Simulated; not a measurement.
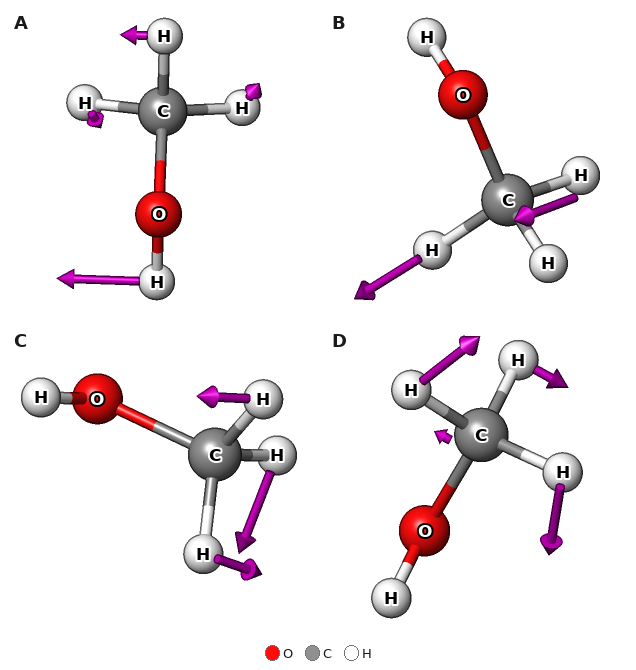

4 normal modes of one molecule or complex, as arrows. Harmonic vibrations computed with RKS PBE0-D4/def2-TZVP at a stationary point of the same level.

Match the panels to the wavenumbers 306 cm⁻¹, 1174 cm⁻¹, 1490 cm⁻¹, 3057 cm⁻¹.

A: 306 cm⁻¹, a torsion or out-of-plane motion in which bond lengths and bond angles hardly change
B: 3057 cm⁻¹, out-of-phase stretching of 2 C–H bonds
C: 1490 cm⁻¹, H–C–H bending
D: 1174 cm⁻¹, H–C–O bending

Run time: the PBE0-D4/def2-TZVP vibrational analysis behind this (6 atoms in its input) took 8.5 s of wall time on 4 threads of Arm Neoverse V2. The host was shared with other jobs. The program was a development build.
